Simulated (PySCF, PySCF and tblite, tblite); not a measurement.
**C5H11NO: a path driven as ring inversion, and NMR exchange**

Aim: the barrier and rate of ring inversion in C5H11NO (`CN1CCOCC1`), and what it does to NMR lines.

Programs: PySCF 2.14.0 with density-fitted response routines of our own, and tblite 0.8.0. All values are computed, except where a source is named. Atoms count from 0 throughout.

## (1) The starting structure

18 atoms, charge 0, multiplicity 1; geometry from: force field or distance geometry start.

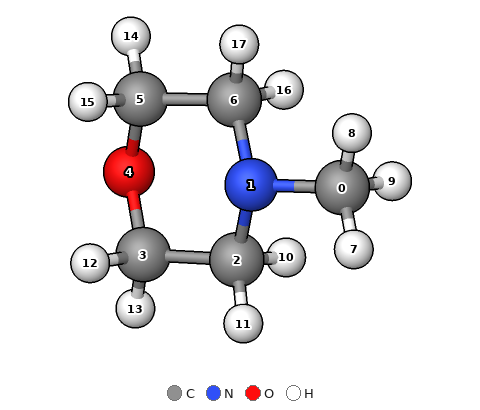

The starting geometry (carbon grey, nitrogen blue, oxygen red, hydrogen white), atoms numbered.

## (2) GFN2-xTB relaxation, start minimum

The job: settings as JSON, then the geometry in Å.

```
{"job": {"xc": "GFN2-xTB", "basis": "xTB", "kind": "relax"}, "charge": 0, "multiplicity": 1}
C      2.136700     0.162300     0.298900
N      0.688600    -0.054700     0.449700
C      0.224700    -1.095000    -0.479800
C     -1.306600    -1.274400    -0.382300
O     -2.003000    -0.053600    -0.611600
C     -1.582300     0.945500     0.317200
C     -0.061500     1.191700     0.222800
H      2.690700    -0.752100     0.505600
H      2.486400     0.907700     1.021600
H      2.382700     0.509200    -0.703300
H      0.460300    -0.803900    -1.514700
H      0.704200    -2.050600    -0.269800
H     -1.594100    -1.665700     0.623500
H     -1.638600    -2.007200    -1.124700
H     -2.118300     1.878800     0.086800
H     -1.872600     0.640200     1.343500
H      0.173200     1.591800    -0.765500
H      0.220700     1.936300     0.970300
```

Started as:

```bash
$ OMP_NUM_THREADS=1 python ens_run.py task.json out
```

This one command runs the whole study; its stages follow in the order run.

The log of the run:

```text
step      E/eV     max force
  0    -634.04185    0.723
  1    -634.07460    0.374
  2    -634.09434    0.308
  3    -634.11088    0.289
  4    -634.12279    0.229
  5    -634.12845    0.148
  6    -634.13180    0.113
  7    -634.13412    0.101
  8    -634.13552    0.077
  9    -634.13647    0.074
 10    -634.13744    0.077
 11    -634.13857    0.083
 12    -634.13964    0.082
 13    -634.14037    0.071
 14    -634.14083    0.055
 15    -634.14120    0.050
 16    -634.14158    0.060
 17    -634.14201    0.068
 18    -634.14256    0.073
 19    -634.14322    0.076
 20    -634.14398    0.073
 21    -634.14470    0.069
 22    -634.14528    0.056
 23    -634.14569    0.041
 24    -634.14598    0.035
 25    -634.14621    0.034
 26    -634.14642    0.037
 27    -634.14665    0.045
 28    -634.14692    0.046
 29    -634.14720    0.046
 30    -634.14743    0.033
 31    -634.14760    0.028
 32    -634.14774    0.027
 33    -634.14789    0.028
 34    -634.14803    0.029
 35    -634.14815    0.023
 36    -634.14823    0.019
 37    -634.14829    0.017
 38    -634.14834    0.015
 39    -634.14838    0.013
 40    -634.14840    0.009
 41    -634.14842    0.008
 42    -634.14843    0.007
 43    -634.14843    0.004
 44    -634.14843    0.003
 45    -634.14844    0.004
 46    -634.14844    0.004
 47    -634.14844    0.003
```

The energy fell by 0.107 eV, and the atoms moved 0.08 Å (root mean square).

## (3) Relaxed scan, ring torsion 2 driven

The job: settings as JSON, then the geometry in Å.

```
{"job": {"xc": "GFN2-xTB", "basis": "xTB", "coordinate": [["t", [2, 3, 4, 5], 1.0]], "kind": "drive"}, "charge": 0, "multiplicity": 1}
C      2.097270     0.147073     0.346366
N      0.665666    -0.045181     0.405379
C      0.213422    -1.057476    -0.533216
C     -1.290766    -1.263864    -0.358107
O     -2.001960    -0.066506    -0.566602
C     -1.557185     0.928853     0.324690
C     -0.059689     1.190638     0.166853
H      2.590908    -0.796815     0.573092
H      2.386941     0.882246     1.095780
H      2.441042     0.496009    -0.640469
H      0.419987    -0.760984    -1.577987
H      0.737605    -1.992375    -0.323815
H     -1.484073    -1.639193     0.658210
H     -1.671703    -1.978749    -1.089450
H     -2.133875     1.826610     0.095332
H     -1.758156     0.617033     1.360822
H      0.135148     1.584193    -0.847675
H      0.260659     1.934805     0.899142
```

The log of the run:

```text
point  coordinate     E/eV
  0    -44.500     -634.09320
  1    -30.300     -633.97324
  2    -15.600     -633.84508
  3     -0.600     -633.75153
  4     14.500     -633.71836
  5     29.500     -633.74640
  6     44.200     -633.81117
  7     58.400     -633.87002
```

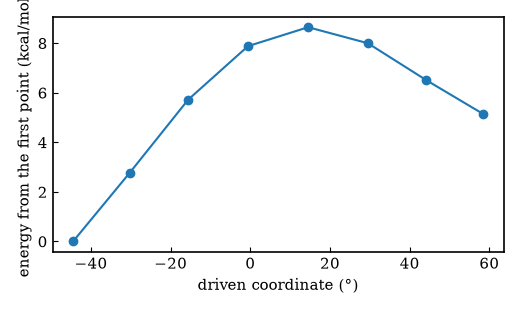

Energy along the scan.

## (4) Relaxed scan, ring torsion 5 driven

The job: settings as JSON, then the geometry in Å.

```
{"job": {"xc": "GFN2-xTB", "basis": "xTB", "coordinate": [["t", [5, 6, 1, 2], 1.0]], "kind": "drive"}, "charge": 0, "multiplicity": 1}
C      2.101950     0.205641     0.310541
N      0.681499    -0.018613     0.418979
C      0.256215    -1.180805    -0.342748
C     -1.276156    -1.177964    -0.485051
O     -1.883602    -0.479924     0.570358
C     -1.556720     0.892843     0.550677
C     -0.115044     1.140214     0.076384
H      2.624640    -0.694418     0.631538
H      2.385659     1.027004     0.966793
H      2.420849     0.446641    -0.717251
H      0.713116    -1.201088    -1.349853
H      0.587118    -2.068942     0.202399
H     -1.670309    -2.194589    -0.443709
H     -1.567805    -0.730109    -1.448278
H     -2.259510     1.436994    -0.101041
H     -1.690401     1.235733     1.578491
H     -0.095348     1.343846    -1.011135
H      0.291161     2.014664     0.587337
```

The log of the run:

```text
point  coordinate     E/eV
  0     53.300     -633.84743
  1     39.400     -633.77456
  2     25.300     -633.71039
  3     11.100     -633.67846
  4     -3.300     -633.68831
  5    -18.100     -633.81664
  6    -32.000     -633.96163
  7    -45.300     -634.06691
  8    -57.800     -634.06692
```

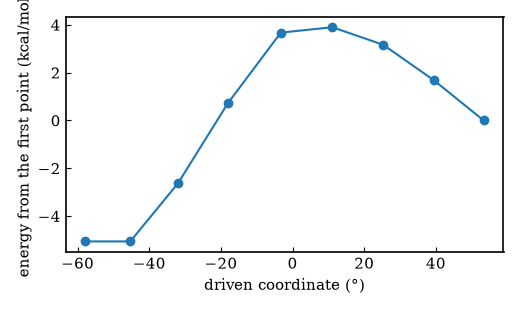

Energy along the scan.

## (5) Nudged elastic band, leg 1

The job: settings as JSON, then the geometry in Å.

```
{"job": {"xc": "GFN2-xTB", "basis": "xTB", "kind": "neb"}, "charge": 0, "multiplicity": 1}
C      2.097270     0.147073     0.346366
N      0.665666    -0.045181     0.405379
C      0.213422    -1.057476    -0.533216
C     -1.290766    -1.263864    -0.358107
O     -2.001960    -0.066506    -0.566602
C     -1.557185     0.928853     0.324690
C     -0.059689     1.190638     0.166853
H      2.590908    -0.796815     0.573092
H      2.386941     0.882246     1.095780
H      2.441042     0.496009    -0.640469
H      0.419987    -0.760984    -1.577987
H      0.737605    -1.992375    -0.323815
H     -1.484073    -1.639193     0.658210
H     -1.671703    -1.978749    -1.089450
H     -2.133875     1.826610     0.095332
H     -1.758156     0.617033     1.360822
H      0.135148     1.584193    -0.847675
H      0.260659     1.934805     0.899142
```

The log of the run:

```text
image   E - E0 / eV
  0       0.0000
  1       0.0865
  2       0.2917
  3       0.4296
  4       0.3304
  5       0.2711
  6       0.2631
```

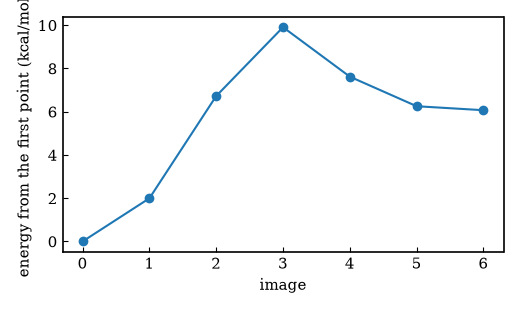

Energy along the band.

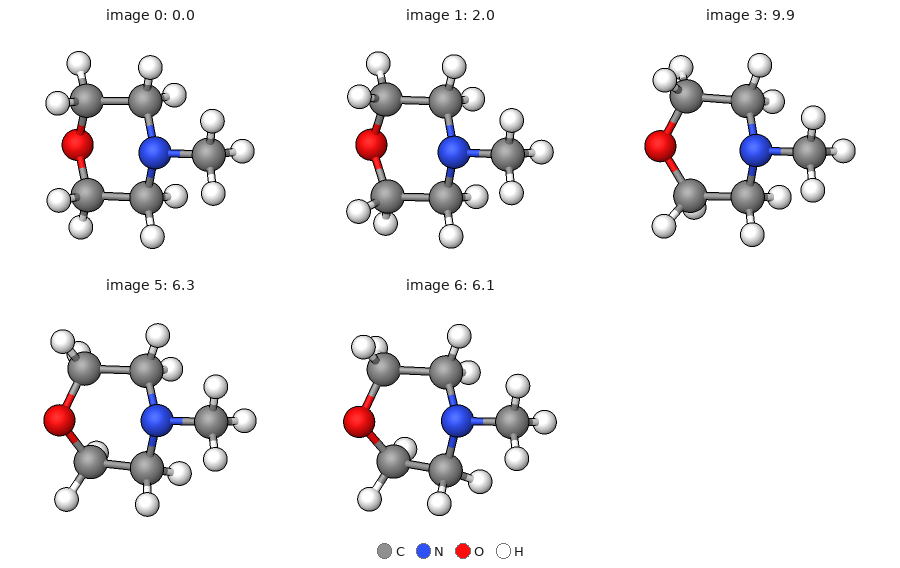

Images along the band, with energies in kcal/mol.

## (6) Saddle search, leg 1

The job: settings as JSON, then the geometry in Å.

```
{"job": {"xc": "GFN2-xTB", "basis": "xTB", "kind": "saddle"}, "charge": 0, "multiplicity": 1}
C      2.085422     0.158151     0.393260
N      0.652208    -0.028237     0.428255
C      0.232625    -1.076170    -0.476312
C     -1.288906    -1.300776    -0.413909
O     -2.070518    -0.306906     0.217226
C     -1.539928     0.979774     0.468056
C     -0.077321     1.172187     0.079857
H      2.569394    -0.775772     0.673680
H      2.360508     0.925454     1.115007
H      2.450442     0.458651    -0.602103
H      0.524287    -0.824108    -1.515751
H      0.744346    -2.001354    -0.202993
H     -1.499885    -2.216430     0.149674
H     -1.667394    -1.443178    -1.438004
H     -2.163691     1.715727    -0.058892
H     -1.647062     1.147007     1.547351
H      0.011318     1.394715    -1.000935
H      0.324155     2.021265     0.636534
```

The log of the run:

```text
step      E/eV     max force
  0    -633.71886   0.0401
  1    -633.72057   0.0591
  2    -633.72177   0.0983
  3    -633.72352   0.0666
  4    -633.72429   0.1331
  5    -633.72464   0.0169
  6    -633.72561   0.0227
  7    -633.72647   0.0383
  8    -633.72736   0.0404
  9    -633.72824   0.0430
 10    -633.72914   0.0425
 11    -633.73043   0.0434
 12    -633.73139   0.0856
 13    -633.73106   0.0088
 14    -633.73176   0.0233
 15    -633.73246   0.0303
 16    -633.73318   0.0149
 17    -633.73396   0.0510
 18    -633.73356   0.0055
 19    -633.73403   0.0160
 20    -633.73447   0.0199
 21    -633.73487   0.0097
 22    -633.73526   0.0329
 23    -633.73506   0.0033
lowest wavenumbers (cm-1): -221.9 35.7 212.7 255.1 330.3 365.8
```

Point group C1; 1 imaginary mode, 222i cm⁻¹, carried by C3, H13, H12, O4. It was not shown to link both ends.

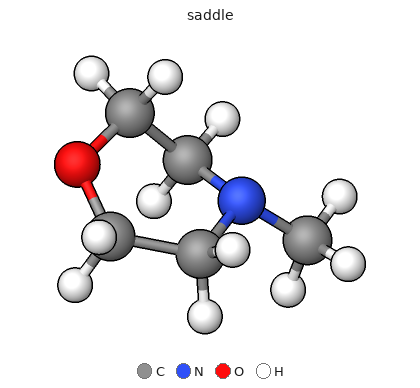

The saddle point.

## (7) Saddle search, leg 1

The job: settings as JSON, then the geometry in Å.

```
{"job": {"xc": "GFN2-xTB", "basis": "xTB", "kind": "saddle"}, "charge": 0, "multiplicity": 1}
C      2.083929     0.160099     0.389448
N      0.652009    -0.027425     0.425070
C      0.231228    -1.074678    -0.480026
C     -1.287175    -1.305975    -0.408444
O     -2.071246    -0.306611     0.211085
C     -1.539431     0.978337     0.467451
C     -0.077619     1.174494     0.080449
H      2.570533    -0.775102     0.662201
H      2.360027     0.922238     1.116089
H      2.448510     0.468518    -0.603705
H      0.513644    -0.820684    -1.521033
H      0.748737    -1.997407    -0.210142
H     -1.492582    -2.216356     0.165934
H     -1.671070    -1.458484    -1.428558
H     -2.165517     1.713516    -0.057798
H     -1.642018     1.142595     1.548050
H      0.015044     1.402685    -0.998691
H      0.322996     2.020241     0.642621
```

The log of the run:

```text
step      E/eV     max force
  0    -633.71836   0.0268
  1    -633.72039   0.0444
  2    -633.72159   0.0940
  3    -633.72137   0.0094
  4    -633.72240   0.0275
  5    -633.72182   0.0058
  6    -633.72243   0.0072
  7    -633.72303   0.0122
  8    -633.72363   0.0122
  9    -633.72421   0.0132
 10    -633.72478   0.0132
 11    -633.72534   0.0081
 12    -633.72607   0.0205
 13    -633.72678   0.0239
 14    -633.72748   0.0252
 15    -633.72818   0.0258
 16    -633.72892   0.0142
 17    -633.72980   0.0430
 18    -633.72933   0.0068
 19    -633.72987   0.0150
 20    -633.73043   0.0166
 21    -633.73101   0.0097
 22    -633.73176   0.0278
 23    -633.73133   0.0050
 24    -633.73177   0.0097
 25    -633.73221   0.0106
 26    -633.73265   0.0064
 27    -633.73322   0.0188
 28    -633.73377   0.0235
 29    -633.73428   0.0251
 30    -633.73473   0.0246
 31    -633.73523   0.0227
 32    -633.73541   0.0799
 33    -633.73545   0.0073
 34    -633.73561   0.0251
 35    -633.73554   0.0036
lowest wavenumbers (cm-1): -221.0 36.6 214.7 258.6 329.7 364.7
```

Point group C1; 1 imaginary mode, 221i cm⁻¹, carried by C3, H13, H12, O4. It was not shown to link both ends.

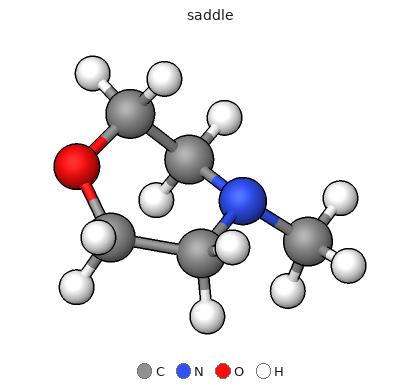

The saddle point.

## (8) Nudged elastic band, leg 2

The job: settings as JSON, then the geometry in Å.

```
{"job": {"xc": "GFN2-xTB", "basis": "xTB", "kind": "neb"}, "charge": 0, "multiplicity": 1}
C      2.101950     0.205641     0.310541
N      0.681499    -0.018613     0.418979
C      0.256215    -1.180805    -0.342748
C     -1.276156    -1.177964    -0.485051
O     -1.883602    -0.479924     0.570358
C     -1.556720     0.892843     0.550677
C     -0.115044     1.140214     0.076384
H      2.624640    -0.694418     0.631538
H      2.385659     1.027004     0.966793
H      2.420849     0.446641    -0.717251
H      0.713116    -1.201088    -1.349853
H      0.587118    -2.068942     0.202399
H     -1.670309    -2.194589    -0.443709
H     -1.567805    -0.730109    -1.448278
H     -2.259510     1.436994    -0.101041
H     -1.690401     1.235733     1.578491
H     -0.095348     1.343846    -1.011135
H      0.291161     2.014664     0.587337
```

The log of the run:

```text
image   E - E0 / eV
  0       0.0000
  1       0.0837
  2       0.1997
  3       0.1699
  4       0.0221
  5      -0.1287
  6      -0.1986
```

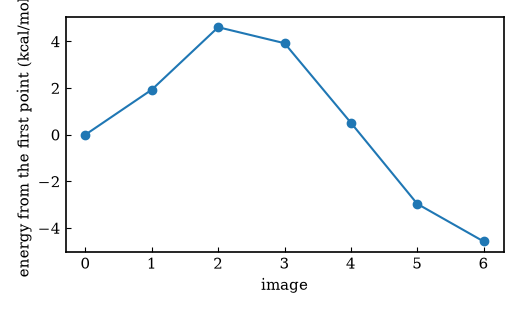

Energy along the band.

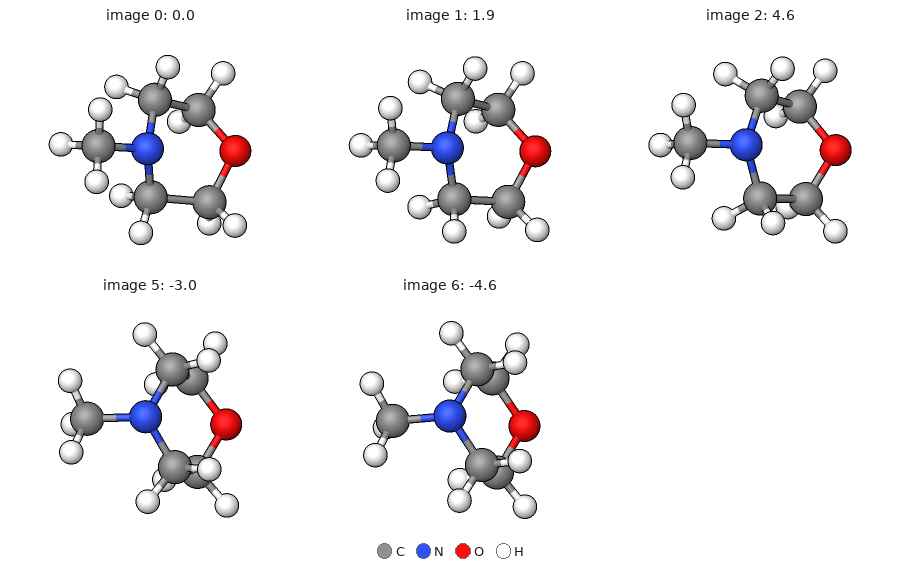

Images along the band, with energies in kcal/mol.

## (9) Saddle search, leg 2

The job: settings as JSON, then the geometry in Å.

```
{"job": {"xc": "GFN2-xTB", "basis": "xTB", "kind": "saddle"}, "charge": 0, "multiplicity": 1}
C      2.094957     0.261638    -0.041587
N      0.768616    -0.045416     0.435268
C      0.237237    -1.268587    -0.153078
C     -1.263399    -1.209055    -0.450966
O     -1.948557    -0.436405     0.499769
C     -1.577743     0.908621     0.359168
C     -0.062304     1.149818     0.504561
H      2.734179    -0.609763     0.092332
H      2.504162     1.087175     0.539565
H      2.109208     0.546803    -1.107863
H      0.764487    -1.518867    -1.084172
H      0.425180    -2.075525     0.567657
H     -1.695677    -2.210636    -0.415936
H     -1.433062    -0.786448    -1.455809
H     -1.908484     1.264316    -0.632266
H     -2.128331     1.460695     1.122349
H      0.241507     1.879151    -0.263029
H      0.138026     1.602485     1.484038
```

The log of the run:

```text
step      E/eV     max force
  0    -633.68561   0.0344
  1    -633.67984   0.0857
  2    -633.68370   0.0232
  3    -633.67902   0.0249
  4    -633.67713   0.0400
  5    -633.67613   0.0622
  6    -633.67630   0.0218
  7    -633.67638   0.0110
  8    -633.67643   0.0108
  9    -633.67645   0.0052
 10    -633.67645   0.0114
 11    -633.67646   0.0000
lowest wavenumbers (cm-1): -142.3 32.2 201.2 231.9 365.4 366.4
```

Point group Cs; 1 imaginary mode, 142i cm⁻¹, carried by C2, C6, C0. It was not shown to link both ends.

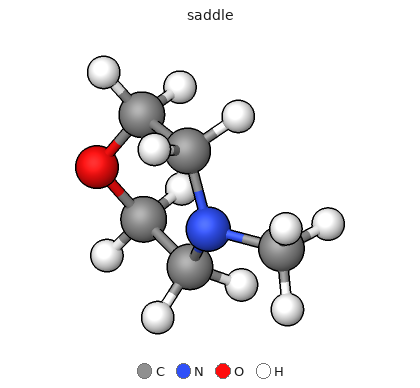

The saddle point.

## (10) Saddle search, leg 2

The job: settings as JSON, then the geometry in Å.

```
{"job": {"xc": "GFN2-xTB", "basis": "xTB", "kind": "saddle"}, "charge": 0, "multiplicity": 1}
C      2.100017     0.273561    -0.075153
N      0.772432    -0.028523     0.391565
C      0.234794    -1.268756    -0.144309
C     -1.267431    -1.219808    -0.437800
O     -1.954041    -0.429221     0.497020
C     -1.573727     0.911318     0.335090
C     -0.065027     1.152304     0.532279
H      2.732755    -0.601922     0.064768
H      2.509183     1.090276     0.518162
H      2.129646     0.563998    -1.139236
H      0.755915    -1.551983    -1.069726
H      0.423859    -2.053315     0.601274
H     -1.696042    -2.221905    -0.380180
H     -1.442663    -0.817647    -1.450066
H     -1.869514     1.242587    -0.675261
H     -2.145661     1.482257     1.068407
H      0.244817     1.933569    -0.180668
H      0.110688     1.543213     1.543834
```

The log of the run:

```text
step      E/eV     max force
  0    -633.67846   0.0993
  1    -633.67609   0.0800
  2    -633.67610   0.0226
  3    -633.67625   0.0116
  4    -633.67598   0.0663
  5    -633.67635   0.0103
  6    -633.67642   0.0147
  7    -633.67645   0.0014
lowest wavenumbers (cm-1): -142.3 32.8 201.2 232.1 365.4 366.4
```

Point group Cs; 1 imaginary mode, 142i cm⁻¹, carried by C6, C2, C0, H16. Steps downhill from it reached both ends.

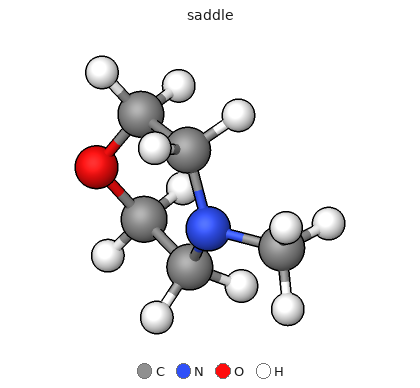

The saddle point.

## (11) Shieldings, start: PBE/pcSseg-1

The job: settings as JSON, then the geometry in Å.

```
{"job": {"kind": "nmr", "xc": "PBE", "basis": "pcSseg-1", "pop": false}, "charge": 0, "multiplicity": 1}
C      2.097270     0.147073     0.346366
N      0.665666    -0.045181     0.405379
C      0.213422    -1.057476    -0.533216
C     -1.290766    -1.263864    -0.358107
O     -2.001960    -0.066506    -0.566602
C     -1.557185     0.928853     0.324690
C     -0.059689     1.190638     0.166853
H      2.590908    -0.796815     0.573092
H      2.386941     0.882246     1.095780
H      2.441042     0.496009    -0.640469
H      0.419987    -0.760984    -1.577987
H      0.737605    -1.992375    -0.323815
H     -1.484073    -1.639193     0.658210
H     -1.671703    -1.978749    -1.089450
H     -2.133875     1.826610     0.095332
H     -1.758156     0.617033     1.360822
H      0.135148     1.584193    -0.847675
H      0.260659     1.934805     0.899142
```

The log of the run:

```text
coarse grid: 14400 points
cycle   1  E = -326.4726284988  dE =  6.976e-01  |g| = 6.895e-01  |ddm| = 3.695e+00
cycle   2  E = -326.2249355674  dE =  2.477e-01  |g| = 1.291e+00  |ddm| = 2.485e+00
cycle   3  E = -326.5734168311  dE = -3.485e-01  |g| = 1.863e-01  |ddm| = 1.902e+00
cycle   4  E = -326.5795693296  dE = -6.152e-03  |g| = 6.485e-02  |ddm| = 1.909e-01
cycle   5  E = -326.5804559353  dE = -8.866e-04  |g| = 1.830e-02  |ddm| = 6.838e-02
cycle   6  E = -326.5805126251  dE = -5.669e-05  |g| = 9.008e-03  |ddm| = 2.382e-02
cycle   7  E = -326.5805283958  dE = -1.577e-05  |g| = 1.369e-03  |ddm| = 8.398e-03
cycle   8  E = -326.5805287905  dE = -3.947e-07  |g| = 3.921e-04  |ddm| = 1.899e-03
final grid: 137336 points
cycle   9  E = -326.6514505931  dE = -2.258e-05  |g| = 2.119e-02  |ddm| = 4.054e-02
cycle  10  E = -326.6512165725  dE =  2.340e-04  |g| = 4.053e-02  |ddm| = 4.715e-02
cycle  11  E = -326.6515400043  dE = -3.234e-04  |g| = 4.232e-03  |ddm| = 3.360e-02
cycle  12  E = -326.6515438490  dE = -3.845e-06  |g| = 4.295e-04  |ddm| = 4.238e-03
cycle  13  E = -326.6515438874  dE = -3.848e-08  |g| = 1.030e-04  |ddm| = 5.153e-04
cycle  14  E = -326.6515438893  dE = -1.860e-09  |g| = 4.389e-05  |ddm| = 1.201e-04
cycle  15  E = -326.6515438898  dE = -4.546e-10  |g| = 5.880e-06  |ddm| = 3.809e-05
converged SCF energy = -326.6515438898

GIAO shielding tensors (ppm)
atom      isotropic    diamagn.    paramagn.     s11        s22        s33       span
  0 C      132.278     246.598    -114.319    106.535    107.033    183.267     76.733
  1 N      201.445     323.369    -121.924    188.944    207.252    208.140     19.196
  2 C      121.566     250.477    -128.911     99.003    119.270    146.425     47.423
  3 C      108.574     245.421    -136.848     84.865     96.047    144.809     59.945
  4 O      273.569     394.882    -121.314    207.423    284.065    329.218    121.795
  5 C      108.563     245.425    -136.861     84.859     96.037    144.794     59.935
  6 C      121.563     250.475    -128.913     99.001    119.261    146.426     47.426
  7 H       29.183      30.003      -0.819     25.093     26.718     35.739     10.646
  8 H       29.183      30.002      -0.819     25.094     26.718     35.739     10.645
  9 H       29.695      29.887      -0.192     26.612     26.882     35.592      8.980
 10 H       29.685      31.828      -2.143     25.976     28.506     34.575      8.599
 11 H       29.269      31.862      -2.593     25.810     27.746     34.251      8.441
 12 H       27.783      29.988      -2.206     22.879     27.389     33.080     10.201
 13 H       27.637      28.657      -1.020     23.394     26.707     32.810      9.416
 14 H       27.636      28.655      -1.019     23.394     26.705     32.808      9.415
 15 H       27.782      29.987      -2.206     22.878     27.389     33.079     10.201
 16 H       29.685      31.828      -2.143     25.975     28.506     34.574      8.599
 17 H       29.269      31.861      -2.592     25.810     27.747     34.251      8.441
```

Wall time 56 s (1 thread of Intel Xeon Platinum 8259CL at 2.50GHz, shared host); peak memory 0.62 GiB.

In short: HOMO -4.95 eV, LUMO 0.73 eV; dipole 1.30 D.

[end of part 1 of 2]
